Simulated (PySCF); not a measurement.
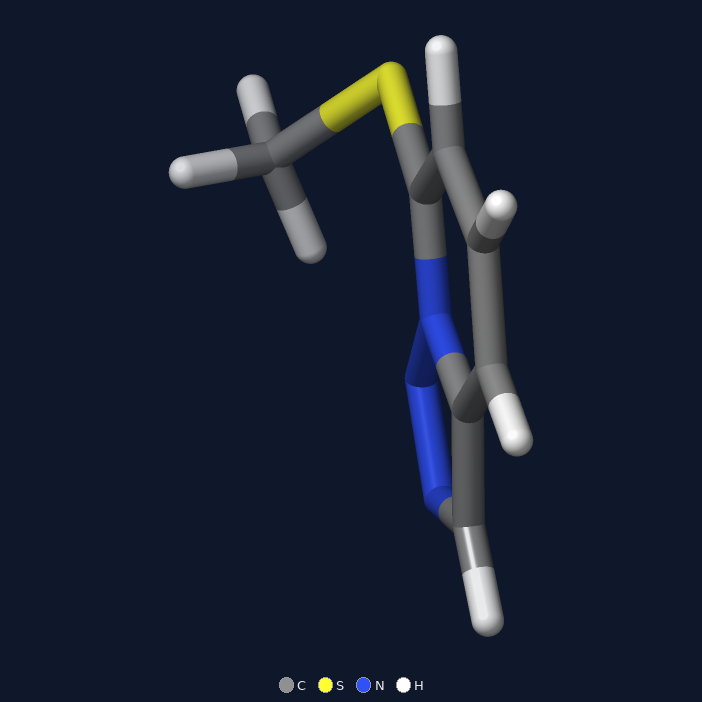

Computed geometry: GFN2-xTB optimisation. No frequency run is at hand to confirm it as a minimum. Level of theory: PBE0/pcSseg-1, gas phase (PySCF 2.14.0).

> Give the LUMO energy (Kohn–Sham orbital) at this level.

−1.53 eV.

> Estimate the dipole moment.

3.53 D.

> Estimate the HOMO energy (Kohn–Sham orbital).

−6.32 eV.

Cost: the PBE0/pcSseg-1 NMR shielding run behind this (18 atoms in its input) took 53 s (wall time) on one thread of Arm Neoverse V1, with a peak memory of 1.1 GiB. The host was shared with other jobs.
